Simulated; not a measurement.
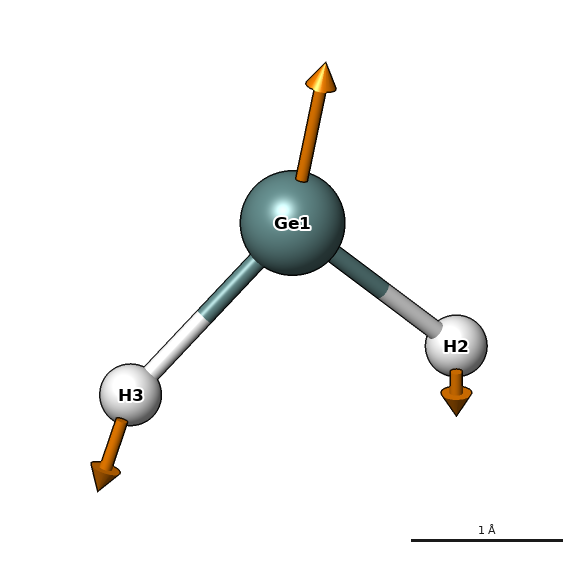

Arrows show the forces on the atoms, 3 Å of arrow for 1 eV/Å; forces under a tenth of the largest aren't drawn. Level of theory: r2SCAN-D4/def2-TZVPP.

Q: On which atom is the force largest, and how large is it?

A: On Ge1: 0.29 eV/Å.

Q: Which bond do the forces act along most?

A: Ge1–H3, now 1.579 Å: the forces push its atoms apart, so a first step downhill lengthens it.

List the force components in the frame of the picture (x right, y up, z towards the viewer), in eV/Å.

```csv
atom,Fx,Fy,Fz
Ge1,0.05,0.26,0.11
H2,0.00,−0.10,−0.05
H3,−0.05,−0.16,−0.06
```

Timing: the r2SCAN-D4/def2-TZVPP run behind this (3 atoms in its input) took 1.4 s (wall time) on 2 threads (processor not recorded). The program was a development build.
